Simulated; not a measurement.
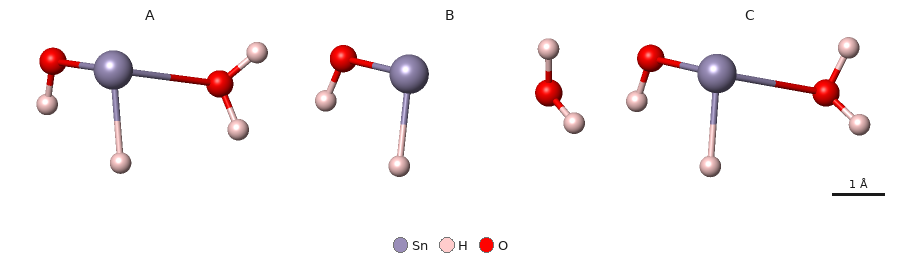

3 geometries from one relaxation of SnH4O2, in shuffled order. Style: ball-and-stick. Shown from a free direction.

The run was meant to prepare an end point of a later path (reaction) calculation, from a guessed geometry; whether the relaxed structure still is that end point isn't judged here.

Computed with RKS PBE0-D4/def2-SVP. (no spin polarisation; force threshold 0.03 eV/Å; at most 50 steps)

**Put them in the order of the run, from the start to the converged end.**

B, C, A. They are steps 0, 3, 13, at +0.295 eV, +0.083 eV relative to the last. Over 11 accepted moves (13 points after the start) the energy falls by 0.295 eV. The largest force component goes from 0.78 to 0.016 eV/Å. The line search rejected the trial steps at points 6, 9 of the run, counted from 0. The atom that moves furthest after the best rigid fit is an H atom (0.74 Å). By element the largest moves are H 0.74 Å, O 0.66 Å, Sn 0.14 Å. Near-neighbour distances that change, for instance: O–Sn 3.144 → 2.481 Å, H–O 0.983 → 0.965 Å, H–Sn 1.799 → 1.814 Å, O–Sn 2.001 → 2.011 Å. New bonds form, among them: O–Sn (3.14 → 2.48 Å). Among the angles between lasting bonds that change: H–O–H 103.2° → 106.3°. Cost: 71 s on 1 thread of Arm Neoverse N1 (shared host), peak memory 0.14 GiB.

Limits of the set-up: the start holds two separate molecules, 2.9 Å apart at their closest, whose relative position is a soft coordinate.
